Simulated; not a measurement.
# Pulling apart: O, between In atomic chains, part 3 of 4

Aim: conductance and force as the electrodes are drawn apart.

DFT PBE, plane waves, PAW; relaxation of a junction, electrodes held but for their tips (the session's first sound run).

So far. Step 5 (Transmission, displacement 0.3 Å): The transmission at the computed energy nearest the Fermi level is 0.438 and 0.401 for spin up and down, with 3 spin-up and 3 spin-down channels open in the lead. The lead's Hamiltonian steps by 120.8 meV, which the program calls too much for a lead. Step 6 (Relaxing the junction, displacement 0.6 Å): The largest force component on a free atom ends at 0.022 eV/Å, under the limit of 0.07.

## (7) The open system, displacement 0.6 Å

This step: DFT PBE, plane waves, PAW; transmission of a junction between electrodes.

The transmission is computed for this geometry in the same way.

File input.yaml:

```yaml
crystal:
  lattice:
    - [7.0, 0.0, 0.0]
    - [0.0, 7.0, 0.0]
    - [0.0, 0.0, 35.902]
  atoms:
    - { symbol: In, position: [0.5, 0.5, 0.0], spin: -0.2 }
    - { symbol: In, position: [0.5, 0.5, 0.079382765], spin: -0.21 }
    - { symbol: In, position: [0.5, 0.5, 0.158765528] }
    - { symbol: In, position: [0.5, 0.5, 0.238148292], spin: 0.28 }
    - { symbol: In, position: [0.5, 0.5, 0.3172172504], spin: 0.36 }
    - { symbol: In, position: [0.5, 0.5, 0.4042730294] }
    - { symbol: O, position: [0.5, 0.5, 0.4602633646] }
    - { symbol: In, position: [0.5, 0.5, 0.5162694922] }
    - { symbol: In, position: [0.5, 0.5, 0.6033909513], spin: 0.35 }
    - { symbol: In, position: [0.5, 0.5, 0.682468943], spin: 0.29 }
    - { symbol: In, position: [0.5, 0.5, 0.761851707] }
    - { symbol: In, position: [0.5, 0.5, 0.841234472], spin: -0.21 }
    - { symbol: In, position: [0.5, 0.5, 0.920617235], spin: -0.2 }
magnetization:
  spin_polarized: true
kpoints:
  mp_grid: { grid: [1, 1, 3] }
scf:
  occupations: { method: fermi_dirac, width: 0.05 }
hamiltonian:
  xc: pbe
output:
  transmission:
    leads: [[12, 0]]
    e_range: [-0.5, 0.5]
    de: 0.05
    kmesh: [1, 1]
    reduced_basis: true
  write_potential: true
  write_density: true
  volumetric_format: npy
basis:
  ecutwfc: "340 eV"
```

On the command line:

```
$ dft run input.yaml --threads 4 --pin off --max-ram 16384MiB --backend cpu --events-out ev --progress --plain --runs-dir out
```

Numbers of over 12 decimals in the logs are rounded to 6 here.

The log of the run:

```text
[...]
Crystal: 13 atoms, lattice volume = 1759.198 Å³
Basis set: ecut = 340 eV, 25095 PW (Γ)
Bands: 99, of which v1, the nominal top of the filled ones, is band 81 counted from 1 (80 counted from 0)
Symmetry: 8 space group operations
[...]
k-points: 2 of 3 (time reversal used)
[...]
Starting moments: Σ|m| = 2.1 μB on 8 of 13 sites
[...]
k-point 1 ↓: bands = [... 77 lower, -1.1185, -1.1185, -0.7815, -0.7815, -0.5129, -0.4856, -0.4856, -0.2542, ... 14 higher]
--- Transmission ---
  basis      : 349 plane waves across, 41 finite elements along
  points     : 1, standing for a mesh of 1 x 1
[...]
channels       : 3.000000e0 up, 3.000000e0 down
[...]
junction   : crystal 0 to crystal 0, -1.43 to 31.63 Å
    transmission   : 3.424006e-1 up, 3.130736e-1 down
[...]
[key lines of the parts left out:]
SCF converged after 51 iterations
Magnetization: 0.3616 μB (81.1808 up, 80.8192 down)
Free energy (F): -67726.366843 eV
Fermi energy:    -0.681936 eV
```

The job ended after 77 s (4 threads of Arm Neoverse V2, shared host; peak memory 2.3 GiB).

The transmission at the computed energy nearest the Fermi level is 0.342 and 0.313 for spin up and down, with 3 spin-up and 3 spin-down channels open in the lead. The lead's Hamiltonian steps by 121.3 meV, which the program calls too much for a lead.

## (8) Relaxation of the scattering region, displacement 0.9 Å

This step: DFT PBE, plane waves, PAW; relaxation of a junction, electrodes held but for their tips.

The electrodes are moved to a displacement of 0.9 Å, starting from the last relaxed geometry, with the added length put in thirds behind each tip atom and into one gap between the tips; the free atoms then relax.

The cell differs from the one that the last finished run ended in (c 35.902 → 36.202 Å).

File input.yaml:

```yaml
crystal:
  lattice:
    - [7.0, 0.0, 0.0]
    - [0.0, 7.0, 0.0]
    - [0.0, 0.0, 36.202]
  atoms:
    - { symbol: In, position: [0.5, 0.5, 0.0], spin: -0.19 }
    - { symbol: In, position: [0.5, 0.5, 0.078724933], spin: -0.2 }
    - { symbol: In, position: [0.5, 0.5, 0.157449864] }
    - { symbol: In, position: [0.5, 0.5, 0.236174796], spin: 0.31 }
    - { symbol: In, position: [0.5, 0.5, 0.314588523], spin: 0.36 }
    - { symbol: In, position: [0.5, 0.5, 0.403685164] }
    - { symbol: O, position: [0.5, 0.5, 0.459211516] }
    - { symbol: In, position: [0.5, 0.5, 0.517515809] }
    - { symbol: In, position: [0.5, 0.5, 0.606677585], spin: 0.35 }
    - { symbol: In, position: [0.5, 0.5, 0.68510027], spin: 0.31 }
    - { symbol: In, position: [0.5, 0.5, 0.763825203] }
    - { symbol: In, position: [0.5, 0.5, 0.842550136], spin: -0.2 }
    - { symbol: In, position: [0.5, 0.5, 0.921275067], spin: -0.19 }
magnetization:
  spin_polarized: true
kpoints:
  mp_grid: { grid: [1, 1, 1] }
scf:
  occupations: { method: fermi_dirac, width: 0.1 }
hamiltonian:
  xc: pbe
relax:
  constraints: [{ sites: [0, 1, 2, 3, 9, 10, 11, 12] }]
  f_tol: 0.07
  max_steps: 30
basis:
  ecutwfc: "340 eV"
```

The log of the run:

```text
[...]
Crystal: 13 atoms, lattice volume = 1773.898 Å³
Basis set: ecut = 340 eV, 25305 PW (Γ), exchange–correlation on 90×90×450 points (8 copies of the dense FFT grid, shifted against one another)
Bands: 99, of which v1, the nominal top of the filled ones, is band 81 counted from 1 (80 counted from 0)
Symmetry: 8 space group operations
[...]
- { symbol: In, position: [0.5, 0.5, 0.315455] }
    - { symbol: In, position: [0.5, 0.5, 0.404928] }
    - { symbol: O, position: [0.5, 0.5, 0.460576] }
    - { symbol: In, position: [0.5, 0.5, 0.516170] }
    - { symbol: In, position: [0.5, 0.5, 0.605899] }
    - { symbol: In, position: [0.5, 0.5, 0.68510027] }
    - { symbol: In, position: [0.5, 0.5, 0.763825203] }
    - { symbol: In, position: [0.5, 0.5, 0.842550136] }
    - { symbol: In, position: [0.5, 0.5, 0.921275] }
[key lines of the parts left out:]
SCF converged after 6 iterations
Magnetization: 1.2049 μB (81.6025 up, 80.3975 down)
Free energy (F): -67726.772360 eV
Fermi energy:    -0.683741 eV
```

Wall time 23 s (4 threads); peak memory 1.4 GiB.

Relaxation path:

```tsv
step	energy less that of the first step (eV)	largest force component (eV/Å)
1	0.0000	1.0199
2	-0.0517	0.3618
3	-0.0550	0.0422
4	-0.0550	0.0424
```

The run keeps the 8 symmetry operations that it works with, so distortions that break them were not tested.

The atoms that moved most (Å):

```tsv
atom	dx	dy	dz	length
O7	0.000	0.000	0.049	0.049
In8	0.000	0.000	-0.049	0.049
In6	0.000	0.000	0.045	0.045
In5	0.000	0.000	0.031	0.031
In9	0.000	0.000	-0.028	0.028
```

The largest force component on a free atom ends at 0.042 eV/Å, under the limit of 0.07. The apex atoms end 4.03 Å apart, and their nearest bridge atoms lie at 2.01 Å (In–O) and 2.01 Å (In–O).

## (9) Transmission between the leads, displacement 0.9 Å

This step: DFT PBE, plane waves, PAW; transmission of a junction between electrodes.

The transmission is computed for this geometry in the same way.

File input.yaml:

```yaml
crystal:
  lattice:
    - [7.0, 0.0, 0.0]
    - [0.0, 7.0, 0.0]
    - [0.0, 0.0, 36.202]
  atoms:
    - { symbol: In, position: [0.5, 0.5, 0.0], spin: -0.19 }
    - { symbol: In, position: [0.5, 0.5, 0.078724933], spin: -0.2 }
    - { symbol: In, position: [0.5, 0.5, 0.157449864] }
    - { symbol: In, position: [0.5, 0.5, 0.236174796], spin: 0.31 }
    - { symbol: In, position: [0.5, 0.5, 0.3154552198], spin: 0.35 }
    - { symbol: In, position: [0.5, 0.5, 0.4049283533] }
    - { symbol: O, position: [0.5, 0.5, 0.4605759885] }
    - { symbol: In, position: [0.5, 0.5, 0.5161696544] }
    - { symbol: In, position: [0.5, 0.5, 0.6058994843], spin: 0.35 }
    - { symbol: In, position: [0.5, 0.5, 0.68510027], spin: 0.31 }
    - { symbol: In, position: [0.5, 0.5, 0.763825203] }
    - { symbol: In, position: [0.5, 0.5, 0.842550136], spin: -0.2 }
    - { symbol: In, position: [0.5, 0.5, 0.921275067], spin: -0.19 }
magnetization:
  spin_polarized: true
kpoints:
  mp_grid: { grid: [1, 1, 3] }
scf:
  occupations: { method: fermi_dirac, width: 0.05 }
hamiltonian:
  xc: pbe
output:
  transmission:
    leads: [[12, 0]]
    e_range: [-0.5, 0.5]
    de: 0.05
    kmesh: [1, 1]
    reduced_basis: true
  write_potential: true
  write_density: true
  volumetric_format: npy
basis:
  ecutwfc: "340 eV"
```

The log of the run:

```text
[...]
Crystal: 13 atoms, lattice volume = 1773.898 Å³
Basis set: ecut = 340 eV, 25305 PW (Γ)
Bands: 99, of which v1, the nominal top of the filled ones, is band 81 counted from 1 (80 counted from 0)
Symmetry: 8 space group operations
[...]
k-points: 2 of 3 (time reversal used)
[...]
Starting moments: Σ|m| = 2.1 μB on 8 of 13 sites
[...]
k-point 1 ↓: bands = [... 77 lower, -1.1083, -1.1083, -0.7625, -0.7625, -0.5603, -0.4649, -0.4649, -0.2425, ... 14 higher]
--- Transmission ---
  basis      : 349 plane waves across, 41 finite elements along
  points     : 1, standing for a mesh of 1 x 1
[...]
channels       : 3.000000e0 up, 3.000000e0 down
[...]
junction   : crystal 0 to crystal 0, -1.43 to 31.93 Å
    transmission   : 2.558712e-1 up, 2.329541e-1 down
[...]
[key lines of the parts left out:]
SCF converged after 54 iterations
Magnetization: 0.5379 μB (81.2689 up, 80.7311 down)
Free energy (F): -67726.447357 eV
Fermi energy:    -0.684223 eV
```

The job ended after 77 s (4 threads; peak memory 2.4 GiB).

The transmission by energy, zero at the Fermi level:

```tsv
energy (eV)	spin up	spin down
-0.500	0.301	0.234
-0.450	0.296	0.233
-0.400	0.290	0.232
-0.350	0.284	0.232
-0.300	0.279	0.232
-0.250	0.274	0.231
-0.200	0.269	0.231
-0.150	0.265	0.231
-0.100	0.261	0.232
-0.050	0.257	0.232
0.000	0.256	0.233
0.050	0.260	0.234
0.100	0.269	0.237
0.150	0.286	0.243
0.200	0.315	0.256
0.250	0.358	0.288
0.300	0.412	0.361
0.350	0.459	0.500
0.400	0.487	0.684
0.450	0.491	0.833
0.500	0.482	0.891
```

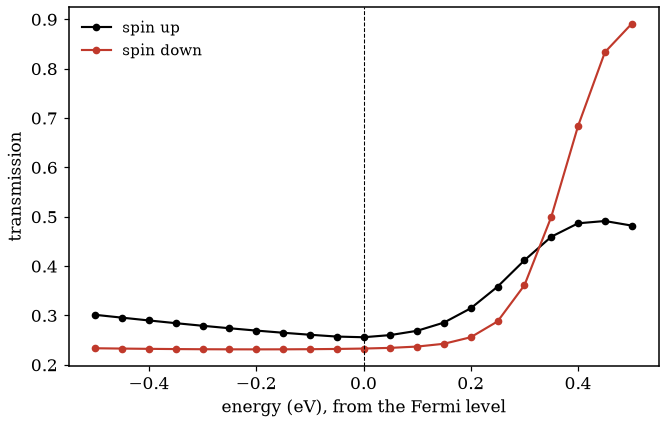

Transmission, plotted against energy.

The transmission at the computed energy nearest the Fermi level is 0.256 and 0.233 for spin up and down, with 3 spin-up and 3 spin-down channels open in the lead. The lead's Hamiltonian steps by 114.4 meV, which the program calls too much for a lead.

## (10) Relaxation of the scattering region, displacement 1.2 Å

This step: DFT PBE, plane waves, PAW; relaxation of a junction, electrodes held but for their tips.

The electrodes are moved to a displacement of 1.2 Å, starting from the last relaxed geometry, with the added length put in thirds behind each tip atom and into one gap between the tips; the free atoms then relax.

The cell differs from the one that the last finished run ended in (c 36.202 → 36.502 Å).

File input.yaml:

```yaml
crystal:
  lattice:
    - [7.0, 0.0, 0.0]
    - [0.0, 7.0, 0.0]
    - [0.0, 0.0, 36.502]
  atoms:
    - { symbol: In, position: [0.5, 0.5, 0.0], spin: -0.19 }
    - { symbol: In, position: [0.5, 0.5, 0.078077914], spin: -0.19 }
    - { symbol: In, position: [0.5, 0.5, 0.156155826] }
    - { symbol: In, position: [0.5, 0.5, 0.23423374], spin: 0.33 }
    - { symbol: In, position: [0.5, 0.5, 0.312862579], spin: 0.35 }
    - { symbol: In, position: [0.5, 0.5, 0.404339933] }
    - { symbol: O, position: [0.5, 0.5, 0.459530216] }
    - { symbol: In, position: [0.5, 0.5, 0.517406548] }
    - { symbol: In, position: [0.5, 0.5, 0.609138489], spin: 0.35 }
    - { symbol: In, position: [0.5, 0.5, 0.687688345], spin: 0.33 }
    - { symbol: In, position: [0.5, 0.5, 0.765766259] }
    - { symbol: In, position: [0.5, 0.5, 0.843844174], spin: -0.19 }
    - { symbol: In, position: [0.5, 0.5, 0.921922086], spin: -0.19 }
magnetization:
  spin_polarized: true
kpoints:
  mp_grid: { grid: [1, 1, 1] }
scf:
  occupations: { method: fermi_dirac, width: 0.1 }
hamiltonian:
  xc: pbe
relax:
  constraints: [{ sites: [0, 1, 2, 3, 9, 10, 11, 12] }]
  f_tol: 0.07
  max_steps: 30
basis:
  ecutwfc: "340 eV"
```

The log of the run:

```text
[...]
Crystal: 13 atoms, lattice volume = 1788.598 Å³
Basis set: ecut = 340 eV, 25513 PW (Γ), exchange–correlation on 90×90×450 points (8 copies of the dense FFT grid, shifted against one another)
Bands: 99, of which v1, the nominal top of the filled ones, is band 81 counted from 1 (80 counted from 0)
Symmetry: 8 space group operations
[...]
- { symbol: In, position: [0.500000, 0.500000, 0.405596] }
    - { symbol: O, position: [0.500000, 0.500000, 0.460898] }
    - { symbol: In, position: [0.500000, 0.500000, 0.516140] }
    - { symbol: In, position: [0.500000, 0.500000, 0.608617] }
    - { symbol: In, position: [0.500000, 0.500000, 0.687688345] }
    - { symbol: In, position: [0.500000, 0.500000, 0.765766259] }
    - { symbol: In, position: [0.500000, 0.500000, 0.843844174] }
    - { symbol: In, position: [0.500000, 0.500000, 0.921922] }
[key lines of the parts left out:]
SCF converged after 6 iterations
Magnetization: 1.3635 μB (81.6817 up, 80.3183 down)
Free energy (F): -67726.810347 eV
Fermi energy:    -0.684894 eV
```

Run time: 24 s. Hardware: 4 threads; peak memory 1.4 GiB.

The largest force component on a free atom ends at 0.038 eV/Å, under the limit of 0.07. The apex atoms end 4.04 Å apart, and their nearest bridge atoms lie at 2.02 Å (In–O) and 2.02 Å (In–O).

## (11) Transmission between the leads, displacement 1.2 Å

This step: DFT PBE, plane waves, PAW; transmission of a junction between electrodes.

The transmission is computed for this geometry in the same way.

File input.yaml:

```yaml
crystal:
  lattice:
    - [7.0, 0.0, 0.0]
    - [0.0, 7.0, 0.0]
    - [0.0, 0.0, 36.502]
  atoms:
    - { symbol: In, position: [0.5, 0.5, 0.0], spin: -0.19 }
    - { symbol: In, position: [0.5, 0.5, 0.078077914], spin: -0.19 }
    - { symbol: In, position: [0.5, 0.5, 0.156155826] }
    - { symbol: In, position: [0.5, 0.5, 0.23423374], spin: 0.33 }
    - { symbol: In, position: [0.5, 0.5, 0.3134305062], spin: 0.35 }
    - { symbol: In, position: [0.5, 0.5, 0.4055959945] }
    - { symbol: O, position: [0.5, 0.5, 0.4608981848] }
    - { symbol: In, position: [0.5, 0.5, 0.5161395062] }
    - { symbol: In, position: [0.5, 0.5, 0.6086173312], spin: 0.35 }
    - { symbol: In, position: [0.5, 0.5, 0.687688345], spin: 0.33 }
    - { symbol: In, position: [0.5, 0.5, 0.765766259] }
    - { symbol: In, position: [0.5, 0.5, 0.843844174], spin: -0.19 }
    - { symbol: In, position: [0.5, 0.5, 0.921922086], spin: -0.19 }
magnetization:
  spin_polarized: true
kpoints:
  mp_grid: { grid: [1, 1, 3] }
scf:
  occupations: { method: fermi_dirac, width: 0.05 }
hamiltonian:
  xc: pbe
output:
  transmission:
    leads: [[12, 0]]
    e_range: [-0.5, 0.5]
    de: 0.05
    kmesh: [1, 1]
    reduced_basis: true
  write_potential: true
  write_density: true
  volumetric_format: npy
basis:
  ecutwfc: "340 eV"
```

The log of the run:

```text
[...]
Crystal: 13 atoms, lattice volume = 1788.598 Å³
Basis set: ecut = 340 eV, 25513 PW (Γ)
Bands: 99, of which v1, the nominal top of the filled ones, is band 81 counted from 1 (80 counted from 0)
Symmetry: 8 space group operations
[...]
k-points: 2 of 3 (time reversal used)
[...]
Starting moments: Σ|m| = 2.12 μB on 8 of 13 sites
[...]
k-point 1 ↓: bands = [... 77 lower, -1.0849, -1.0849, -0.7345, -0.7345, -0.5833, -0.4395, -0.4395, -0.2294, ... 14 higher]
--- Transmission ---
  basis      : 349 plane waves across, 42 finite elements along
  points     : 1, standing for a mesh of 1 x 1
[...]
channels       : 3.000000e0 up, 3.000000e0 down
[...]
junction   : crystal 0 to crystal 0, 1.43 to 35.08 Å
    transmission   : 1.867130e-1 up, 1.696174e-1 down
[...]
[key lines of the parts left out:]
SCF converged after 50 iterations
Magnetization: 0.9296 μB (81.4648 up, 80.5352 down)
Free energy (F): -67726.513099 eV
Fermi energy:    -0.686727 eV
```

It took 80 s on 4 threads; peak memory 2.4 GiB; 3.9 min of CPU time.

Transmission against energy, zero at the Fermi level:

```tsv
energy (eV)	spin up	spin down
-0.500	0.231	0.165
-0.450	0.224	0.165
-0.400	0.218	0.165
-0.350	0.213	0.165
-0.300	0.208	0.165
-0.250	0.203	0.165
-0.200	0.199	0.166
-0.150	0.195	0.166
-0.100	0.191	0.167
-0.050	0.188	0.168
0.000	0.187	0.170
0.050	0.191	0.171
0.100	0.200	0.174
0.150	0.215	0.178
0.200	0.237	0.186
0.250	0.263	0.206
0.300	0.289	0.255
0.350	0.309	0.353
0.400	0.320	0.490
0.450	0.326	0.602
0.500	0.328	0.645
```

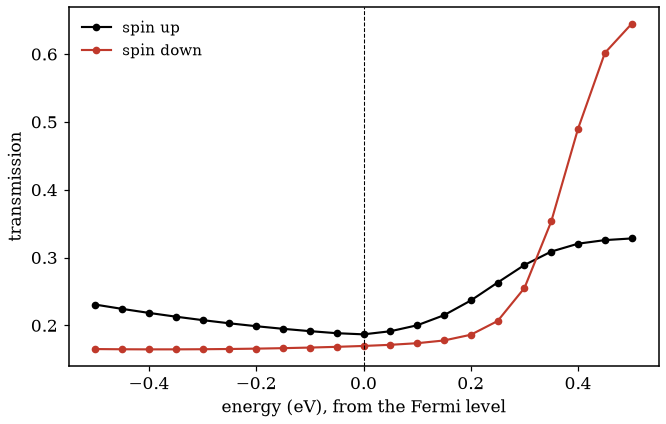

Transmission against energy.

The transmission at the computed energy nearest the Fermi level is 0.187 and 0.170 for spin up and down, with 3 spin-up and 3 spin-down channels open in the lead. The lead's Hamiltonian steps by 93.6 meV, which the program calls too much for a lead.

## (12) Relaxation of the scattering region, displacement 1.6 Å

This step: DFT PBE, plane waves, PAW; relaxation of a junction, electrodes held but for their tips.

The electrodes are moved to a displacement of 1.6 Å, starting from the last relaxed geometry, with the added length put in thirds behind each tip atom and into one gap between the tips; the free atoms then relax.

The cell differs from the one that the last finished run ended in (c 36.502 → 36.902 Å).

File input.yaml:

```yaml
crystal:
  lattice:
    - [7.0, 0.0, 0.0]
    - [0.0, 7.0, 0.0]
    - [0.0, 0.0, 36.902]
  atoms:
    - { symbol: In, position: [0.5, 0.5, 0.0], spin: -0.19 }
    - { symbol: In, position: [0.5, 0.5, 0.077231587], spin: -0.17 }
    - { symbol: In, position: [0.5, 0.5, 0.154463172] }
    - { symbol: In, position: [0.5, 0.5, 0.231694758], spin: 0.35 }
    - { symbol: In, position: [0.5, 0.5, 0.31003307], spin: 0.35 }
    - { symbol: In, position: [0.5, 0.5, 0.404812702] }
    - { symbol: O, position: [0.5, 0.5, 0.459515443] }
    - { symbol: In, position: [0.5, 0.5, 0.517771149] }
    - { symbol: In, position: [0.5, 0.5, 0.612859732], spin: 0.35 }
    - { symbol: In, position: [0.5, 0.5, 0.691073654], spin: 0.35 }
    - { symbol: In, position: [0.5, 0.5, 0.768305241], spin: 0.06 }
    - { symbol: In, position: [0.5, 0.5, 0.845536828], spin: -0.17 }
    - { symbol: In, position: [0.5, 0.5, 0.922768413], spin: -0.19 }
magnetization:
  spin_polarized: true
kpoints:
  mp_grid: { grid: [1, 1, 1] }
scf:
  occupations: { method: fermi_dirac, width: 0.1 }
hamiltonian:
  xc: pbe
relax:
  constraints: [{ sites: [0, 1, 2, 3, 9, 10, 11, 12] }]
  f_tol: 0.07
  max_steps: 30
basis:
  ecutwfc: "340 eV"
```

The log of the run:

```text
[...]
Crystal: 13 atoms, lattice volume = 1808.198 Å³
Basis set: ecut = 340 eV, 25835 PW (Γ), exchange–correlation on 90×90×450 points (8 copies of the dense FFT grid, shifted against one another)
Bands: 99, of which v1, the nominal top of the filled ones, is band 81 counted from 1 (80 counted from 0)
Symmetry: 8 space group operations
[...]
- { symbol: In, position: [0.5, 0.5, 0.310540] }
    - { symbol: In, position: [0.5, 0.5, 0.406604] }
    - { symbol: O, position: [0.5, 0.5, 0.461382] }
    - { symbol: In, position: [0.5, 0.5, 0.516056] }
    - { symbol: In, position: [0.5, 0.5, 0.612452] }
    - { symbol: In, position: [0.5, 0.5, 0.691073654] }
    - { symbol: In, position: [0.5, 0.5, 0.768305241] }
    - { symbol: In, position: [0.5, 0.5, 0.845536828] }
    - { symbol: In, position: [0.5, 0.5, 0.922768] }
[key lines of the parts left out:]
SCF converged after 6 iterations
Magnetization: 1.7062 μB (81.8531 up, 80.1469 down)
Free energy (F): -67726.848793 eV
Fermi energy:    -0.692973 eV
```

It took 25 s on 4 threads; peak memory 1.4 GiB.

The largest force component on a free atom ends at 0.049 eV/Å, under the limit of 0.07. The apex atoms end 4.04 Å apart, and their nearest bridge atoms lie at 2.02 Å (In–O) and 2.02 Å (In–O).

(Continued in part 4 of 4.)

[Logs are printed without paths, hosts, clocks, repeated set-up lines and the standing remarks that a program may print on its own settings, such as how far it seeks lower states.]

[Hosts, paths, dates, database ids (printed as entryN), source tags and the programs' standing remarks are cut or masked in the printed files.]
